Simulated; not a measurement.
```sh
dft run in.yaml --threads 2 --pin off --events-out ev --progress --plain --max-ram 4352MiB
```

```yaml
crystal:
  periodic: [false, false, false]
  atoms:
    - {symbol: C, position_ang: [-1.414488, -0.372857, -0.609445]}
    - {symbol: Si, position_ang: [0.027852, 0.095961, 0.068490]}
    - {symbol: N, position_ang: [1.322317, 0.012950, 1.063019]}
    - {symbol: H, position_ang: [-2.161200, 0.225362, -1.124406]}
    - {symbol: H, position_ang: [2.225520, 0.038582, 0.602342]}
basis:
  gaussian: {orbitals: "def2-TZVPPD.json"}
total_charge: -1
hamiltonian: {xc: r2scan, dispersion: d4}
```

What structure does this define?

Formula CH₂NSi⁻. Coordination: 1 C bent; 1 Si bent; 1 N bent.

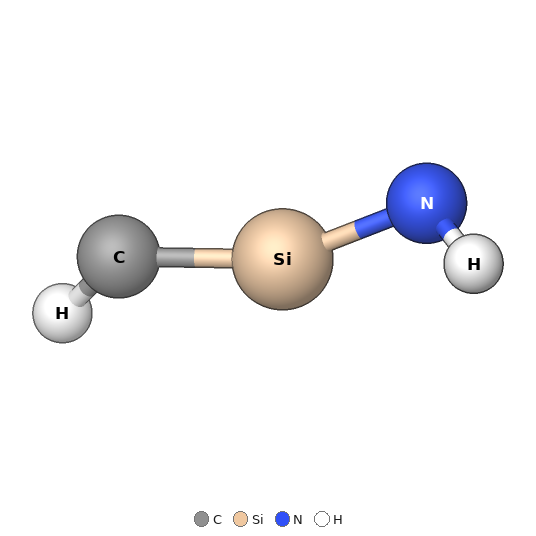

Cost: the r2SCAN-D4/def2-TZVPPD run behind this (5 atoms in its input) took 3.3 s on 2 threads of Arm Neoverse V1. The host was shared with other jobs. The program was a development build.
